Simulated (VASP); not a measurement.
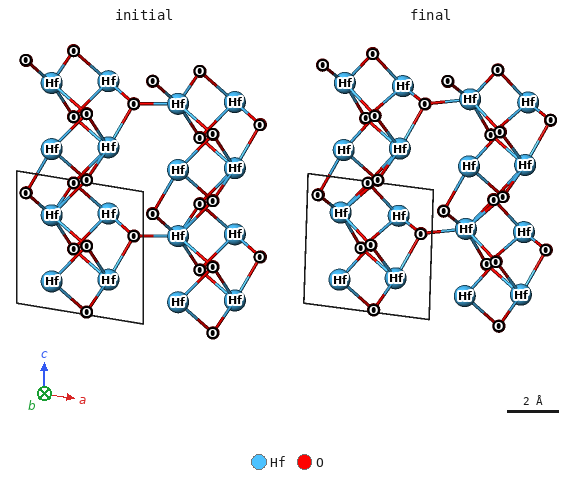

The structure of a crystal of Hf$_{2}$O$_{3}$ (a generated structure, set up in P2_1) before (left) and after (right) a relaxation, at one scale.

Style: ball-and-stick. Shown: the cell of the calculation, repeated 2 × 1 × 2 with one cell outlined, along the b axis.

The run lets cell and atoms move.

Level of theory: Kohn-Sham DFT of a periodic cell, PBE, VASP PAW PBE potentials, recommended (VASP 6.6.1).

The input:
```
SYSTEM = Hf2O3
ALGO = Normal ; EDIFF = 1E-6
EDIFFG = -0.005 ; ENCUT = 600
GGA = PE ; IBRION = 2
ISIF = 3 ; ISMEAR = 0
LASPH = .TRUE. ; LCHARG = .FALSE.
LREAL = .FALSE. ; LWAVE = .FALSE.
NELM = 80 ; NSW = 60
PREC = Accurate ; SIGMA = 0.05
```

Run as
```bash
cat potpaw_PBE.64/Hf_pv/POTCAR potpaw_PBE.64/O/POTCAR > POTCAR
mpirun -np 1 vasp_std > vasp.out
```

### Describe what moved and what it gained.

The relaxation stopped without meeting its thresholds, so the last structure isn't shown to be converged. The largest moves relative to the cell, 0.18 Å, are those of O atoms. By element the largest moves are O 0.18 Å, Hf 0.15 Å. The drawn cell changes as follows: a 5.118 → 5.047 Å (−1.4 %), b 5.186 → 5.162 Å (−0.5 %), c 5.284 → 5.181 Å (−2.0 %), β 99.4° → 95.6°; the volume changes by −2.9 %. Some distances before and after: Hf–Hf 3.307 → 3.449 Å, Hf–O 2.248 → 2.169 Å, Hf–Hf 3.426 → 3.497 Å, Hf–Hf 3.426 → 3.360 Å. Bond angles that change, for instance: O–Hf–O 89.6° → 102.5°, O–Hf–O 145.0° → 133.7°, Hf–O–Hf 132.7° → 122.6°. The space group stays P2_1 (No. 4). The energy falls by 0.235 eV per cell of the calculation in 59 geometry steps. The largest force component goes from 0.77 to 0.028 eV/Å. Pressure: −4.22 GPa at the start and −0.25 GPa at the end.

The PBE cell relaxation behind this (10 atoms in its input) lasted 63 min of wall time on one MPI rank of AMD EPYC 9R14 (Zen 4). The host was shared with other jobs, which can slow a run.
